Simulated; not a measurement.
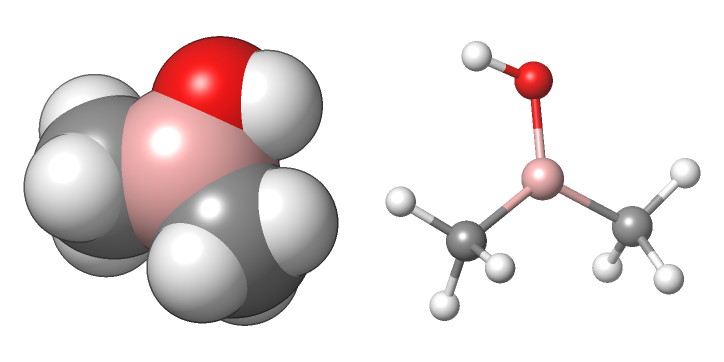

Both panels show the same species. Colours: boron pink, oxygen red, carbon grey, hydrogen white.

The computed structure is the end point of a PBE0-D4/def2-TZVP optimisation.

**What is the molecular formula?**

C₂H₇BO, 11 atoms: 2 carbon, 7 hydrogen, 1 boron and 1 oxygen.

**How many bonds of each kind are drawn?**

6 C–H, 2 C–B, 1 B–O, 1 O–H. Sticks follow a distance rule.

Timing: the PBE0-D4/def2-TZVP run behind this (11 atoms in its input) needed 2.6 min of wall time on 4 threads of Intel Xeon at 2.5 GHz. The host was shared, and the program was a development build.
